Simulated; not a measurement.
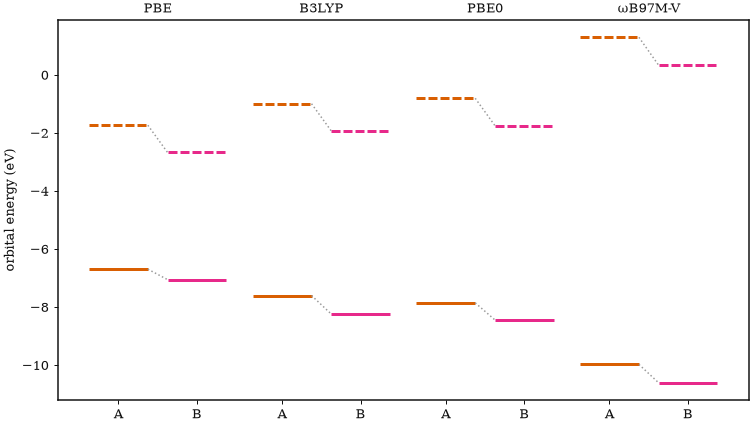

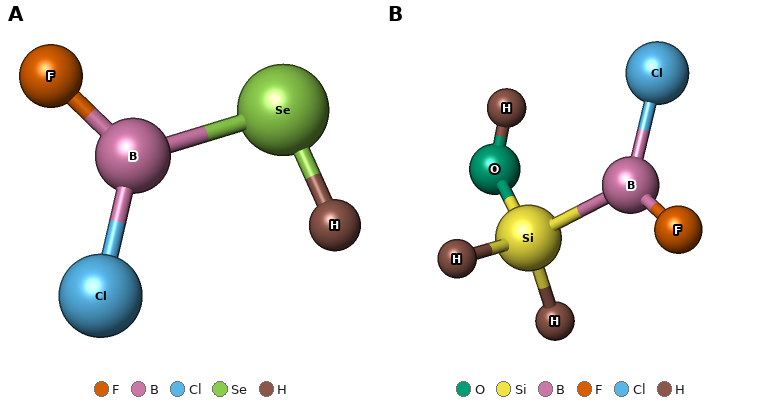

One change: A, BHSeClF (SMILES FB(Cl)[SeH]), becomes B, BSiH₃OClF (SMILES O[SiH2]B(F)Cl). SeH on B is replaced by SiH₃O (bound through Si). HOMO (solid) and LUMO (dashed) computed in def2-TZVPP at PBE0-D4/def2-TZVP geometries, both minima by their frequencies, gas phase. Empty levels above zero depend strongly on the basis.

> What does the change do to HOMO and LUMO?

PBE: the HOMO falls by 0.36 eV, the LUMO falls by 0.94 eV, and the separation goes from 4.96 to 4.38 eV. B3LYP: the HOMO falls by 0.64 eV, the LUMO falls by 0.94 eV, and the separation goes from 6.61 to 6.31 eV. PBE0: the HOMO falls by 0.59 eV, the LUMO falls by 0.94 eV, and the separation goes from 7.05 to 6.70 eV. ωB97M-V: the HOMO falls by 0.63 eV, the LUMO falls by 0.96 eV, and the separation goes from 11.27 to 10.94 eV.

> Do the functionals agree on the effect?

They agree on the direction for both levels; the HOMO shift lies between −0.64 and −0.36 eV and the LUMO shift between −0.96 and −0.94 eV, while the separations themselves differ by up to 6.6 eV between functionals.

Caveats: one conformer of each flexible molecule.
